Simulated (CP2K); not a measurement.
# HOI (hypoiodous acid): HF/3-21G

Aim: the vertical singlet–triplet gap of HOI (hypoiodous acid) at HF/3-21G, from 2 runs. 

The results are computed with CP2K 2026.2.

6 further runs of the same task are left out: 4 that didn't finish, 2 set aside as unsound or not needed.

### Step 1. The structure to begin with

HOI has 3 atoms, charge 0, and is taken as a singlet. As SMILES, `OI`. The shape is that of a PBE0-D4/def2-TZVP optimisation.

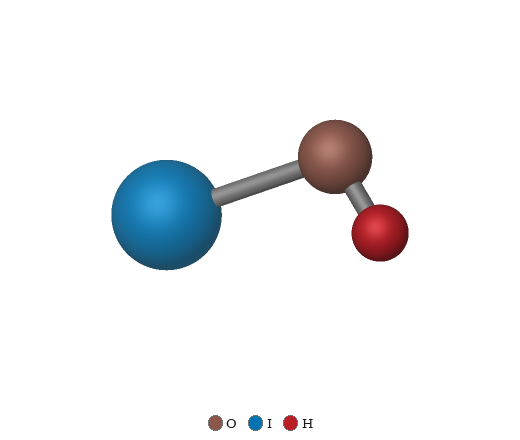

Viewed from a chosen angle; oxygen brown, iodine blue, hydrogen red.

### Step 2. The energy at HF/3-21G

Input file qs.inp:

```
&GLOBAL
 PROJECT_NAME qs
 RUN_TYPE ENERGY
 PRINT_LEVEL MEDIUM
&END GLOBAL

&FORCE_EVAL
 METHOD QUICKSTEP
 &DFT
  BASIS_SET_FILE_NAME ./3_21g.basis
  POTENTIAL_FILE_NAME POTENTIAL
  CHARGE 0
  MULTIPLICITY 1
  # Quickstep
  &QS
   METHOD GAPW
   EPS_DEFAULT 1.0E-10
  &END QS
  &MGRID
   CUTOFF 280
   REL_CUTOFF 50
   NGRIDS 4
  &END MGRID
  &POISSON
   PERIODIC NONE
   POISSON_SOLVER MULTIPOLE
  &END POISSON
  &SCF
   SCF_GUESS ATOMIC
   EPS_SCF 1.0E-07
   MAX_SCF 100
   ADDED_MOS 10
   &DIAGONALIZATION
    ALGORITHM STANDARD
   &END DIAGONALIZATION
   &MIXING
    METHOD DIRECT_P_MIXING
    ALPHA 0.4
   &END MIXING
  &END SCF
  &XC
   &XC_FUNCTIONAL NONE
   &END XC_FUNCTIONAL
   &HF
    FRACTION 1
    &SCREENING
     EPS_SCHWARZ 1.0E-10
     SCREEN_ON_INITIAL_P F
    &END SCREENING
    &INTERACTION_POTENTIAL
     POTENTIAL_TYPE COULOMB
    &END INTERACTION_POTENTIAL
    &MEMORY
     MAX_MEMORY 1050
    &END MEMORY
   &END HF
  &END XC
  # extra output
  &PRINT
   &MOMENTS
    PERIODIC F
    REFERENCE COM
    MAX_MOMENT 1
   &END MOMENTS
   &MO ON
    ENERGIES T
    OCCUPATION_NUMBERS T
    NDIGITS 6
    &EACH
     QS_SCF 0
    &END EACH
    ADD_LAST NUMERIC
   &END MO
   &LOWDIN ON
   &END LOWDIN
   &HIRSHFELD OFF
   &END HIRSHFELD
   &MO_MOLDEN ON
    NDIGITS 8
   &END MO_MOLDEN
  &END PRINT
 &END DFT
 &SUBSYS
  # vacuum box
  &CELL
   ABC [angstrom] 9.1 7.8 8.1
   PERIODIC NONE
  &END CELL
  &COORD
   O      3.985660     3.497455     3.669895
   I      5.609000     4.095285     4.620335
   H      3.491000     4.302545     3.479665
  &END COORD
  &KIND O
   BASIS_SET 3-21G
   POTENTIAL ALL
   LEBEDEV_GRID 194
   RADIAL_GRID 100
  &END KIND
  &KIND I
   BASIS_SET 3-21G
   POTENTIAL ALL
   LEBEDEV_GRID 194
   RADIAL_GRID 100
  &END KIND
  &KIND H
   BASIS_SET 3-21G
   POTENTIAL ALL
   LEBEDEV_GRID 194
   RADIAL_GRID 100
  &END KIND
 &END SUBSYS
&END FORCE_EVAL
```

Started as:

```bash
$ OMP_NUM_THREADS=1 cp2k.psmp -i qs.inp -o qs.out
```

Log, cut to the lines that bear on the results:

```text
CP2K| version string:                                       CP2K version 2026.2
[...]
 GLOBAL| Method name                                                        CP2K
[...]
 GLOBAL| Run type                                                         ENERGY
[...]
 DFT| Spin restricted Kohn-Sham (RKS) calculation                            RKS
 DFT| Multiplicity                                                             1
[...]
 DFT| Charge                                                                   0
[...]
 QS| Method:                                                                GAPW
[...]
 QS| Density cutoff [a.u.]:                                                140.0
[...]
 QS| Relative density cutoff [a.u.]:                                        25.0
[...]
                             - Atoms:                                          3
[...]
                             - Spherical basis functions:                     42
[...]
 Number of electrons:                                                         62
[...]
     1 P_Mix/Diag. 0.40E+00    1.4     0.51123037     -6962.3202796533 -6.96E+03
[...]
    16 DIIS/Diag.  0.85E-07    0.1     0.00000006     -6962.2796091342  3.64E-12
  *** SCF run converged in    16 steps ***
[...]
  Overlap energy of the core charge distribution:               0.00000004875379
  Self energy of the core charge distribution:              -1659.12913437238558
  Core Hamiltonian energy:                                  -6009.77315249640651
  Hartree energy:                                             377.76911107219445
  Exchange-correlation energy:                                  0.00000000000000
  Hartree-Fock Exchange energy:                              -182.39428268706999
[...]
                     Mulliken Population Analysis
 #  Atom  Element  Kind  Atomic population                           Net charge
       1     O        1          8.742359                             -0.742359
       2     I        2         52.658303                              0.341697
       3     H        3          0.599337                              0.400663
 # Total charge                             62.000000                 -0.000000
[...]
  Dipole moment [Debye]
    X=  0.2573249E-01 Y=  0.2099191E+01 Z=  0.2260682E+00  Total=      2.1114852
 ENERGY| Total FORCE_EVAL ( QS ) energy [hartree]          -6962.279609134188831
[...]
```

Run time: 4.2 s. Hardware: 1 thread of Arm Neoverse V2, shared host; peak memory 0.36 GiB.

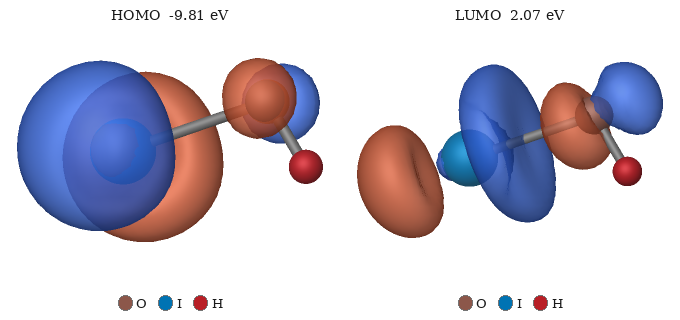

Frontier orbitals of this run, surfaces at ±0.2 Å^-3/2.

### Step 3. The triplet

Input file molecule.xyz:

```xyz
3

O     -0.376230    -0.467640    -0.253400
I      1.247110     0.130190     0.697040
H     -0.870890     0.337450    -0.443630
```

Input file mol.inp:

```
&GLOBAL
  PROJECT mol
  RUN_TYPE ENERGY
  PRINT_LEVEL MEDIUM
&END GLOBAL
&FORCE_EVAL
  METHOD QS
  &DFT
    BASIS_SET_FILE_NAME ./3_21g.basis
    POTENTIAL_FILE_NAME POTENTIAL
    MULTIPLICITY 3
    UKS T
    ! Quickstep
    &QS
      METHOD GAPW
      EPS_DEFAULT 1.0E-10
    &END QS
    ! real-space grids
    &MGRID
      CUTOFF 280
      REL_CUTOFF 50
      NGRIDS 4
    &END MGRID
    &POISSON
      PERIODIC NONE
      POISSON_SOLVER MULTIPOLE
    &END POISSON
    ! SCF settings
    &SCF
      SCF_GUESS ATOMIC
      EPS_SCF 1.0E-07
      MAX_SCF 150
      ADDED_MOS 5
      &DIAGONALIZATION
        ALGORITHM STANDARD
      &END DIAGONALIZATION
      &MIXING
        METHOD DIRECT_P_MIXING
        ALPHA 0.4
      &END MIXING
    &END SCF
    &XC
      &XC_FUNCTIONAL NONE
      &END XC_FUNCTIONAL
      &HF
        FRACTION 1
        &SCREENING
          EPS_SCHWARZ 1.0E-10
        &END SCREENING
        &MEMORY
          MAX_MEMORY 1050
        &END MEMORY
      &END HF
    &END XC
    ! extra output
    &PRINT
      &MOMENTS
        PERIODIC F
        REFERENCE COM
        MAX_MOMENT 1
      &END MOMENTS
      &MO ON
        ENERGIES T
        OCCUPATION_NUMBERS T
        NDIGITS 6
        &EACH
          QS_SCF 0
        &END EACH
        ADD_LAST NUMERIC
      &END MO
      &LOWDIN ON
      &END LOWDIN
      &HIRSHFELD OFF
      &END HIRSHFELD
    &END PRINT
  &END DFT
  &SUBSYS
    &CELL
      ABC 9.1 7.8 8.1
      PERIODIC NONE
    &END CELL
    &TOPOLOGY
      COORD_FILE_NAME molecule.xyz
      COORD_FILE_FORMAT XYZ
      &CENTER_COORDINATES
      &END CENTER_COORDINATES
    &END TOPOLOGY
    &KIND O
      BASIS_SET 3-21G
      POTENTIAL ALL
      LEBEDEV_GRID 194
      RADIAL_GRID 100
    &END KIND
    &KIND I
      BASIS_SET 3-21G
      POTENTIAL ALL
      LEBEDEV_GRID 194
      RADIAL_GRID 100
    &END KIND
    &KIND H
      BASIS_SET 3-21G
      POTENTIAL ALL
      LEBEDEV_GRID 194
      RADIAL_GRID 100
    &END KIND
  &END SUBSYS
&END FORCE_EVAL
```

Started as:

```bash
$ OMP_NUM_THREADS=1 cp2k.psmp -i mol.inp -o mol.out
```

Log, cut to the lines that bear on the results:

```text
CP2K| version string:                                       CP2K version 2026.2
[...]
 GLOBAL| Method name                                                        CP2K
[...]
 GLOBAL| Run type                                                         ENERGY
[...]
 DFT| Spin unrestricted (spin-polarized) Kohn-Sham calculation               UKS
 DFT| Multiplicity                                                             3
[...]
 DFT| Charge                                                                   0
[...]
 QS| Method:                                                                GAPW
[...]
 QS| Density cutoff [a.u.]:                                                140.0
[...]
 QS| Relative density cutoff [a.u.]:                                        25.0
[...]
                             - Atoms:                                          3
[...]
                             - Spherical basis functions:                     42
[...]
 Number of electrons:                                                         32
[...]
     1 P_Mix/Diag. 0.40E+00    1.5     0.29922543     -6962.5097759763 -6.96E+03
[...]
    45 DIIS/Diag.  0.31E-06    0.2     0.00000007     -6962.1913338493 -5.46E-12
  *** SCF run converged in    45 steps ***
[...]
  Overlap energy of the core charge distribution:               0.00000004875379
  Self energy of the core charge distribution:              -1659.12913437238558
  Core Hamiltonian energy:                                  -6009.69569389542175
  Hartree energy:                                             377.66503615027619
  Exchange-correlation energy:                                  0.00000000000000
  Hartree-Fock Exchange energy:                              -182.39446176108333
[...]
  Ideal and single determinant S**2 :                    2.000000       2.008395
[...]
                     Mulliken Population Analysis
 #  Atom  Element  Kind  Atomic population (alpha,beta) Net charge  Spin moment
       1     O        1         4.712015     3.667755    -0.379770     1.044260
       2     I        2        27.020473    26.030706    -0.051179     0.989767
       3     H        3         0.267512     0.301539     0.430949    -0.034027
 # Total charge and spin       32.000000    30.000000     0.000000     2.000000
[...]
  Dipole moment [Debye]
    X= -0.2590740E+01 Y=  0.1200990E+01 Z= -0.1305645E+01  Total=      3.1399081
 ENERGY| Total FORCE_EVAL ( QS ) energy [hartree]          -6962.191333849302282
[...]
```

It took 11 s on 1 thread of Arm Neoverse V2, shared host; peak memory 0.38 GiB.

### Step 4. Summary of results

Level: HF/3-21G.

| quantity | value |
| --- | --- |
| singlet: total energy | -6962.27961 Eh |
| singlet: dipole moment | 2.11 D |
| singlet: HOMO energy | -9.81 eV |
| singlet: LUMO energy | 2.07 eV |
| singlet: HOMO–LUMO gap | 11.88 eV |
| triplet: total energy | -6962.19133 Eh |
| triplet: dipole moment | 3.14 D |
| triplet: HOMO energy (highest over α and β) | -7.52 eV |
| triplet: LUMO energy (lowest over α and β) | 1.15 eV |
| triplet: ⟨S²⟩ | 2.008 |
| vertical energy of the triplet above the singlet | 2.402 eV |

In words: At this shape the triplet lies 2.40 eV (232 kJ/mol) above the singlet. Relativity is left out (singlet) although the molecule holds a heavy atom. Relativity is left out (triplet) although the molecule holds a heavy atom.
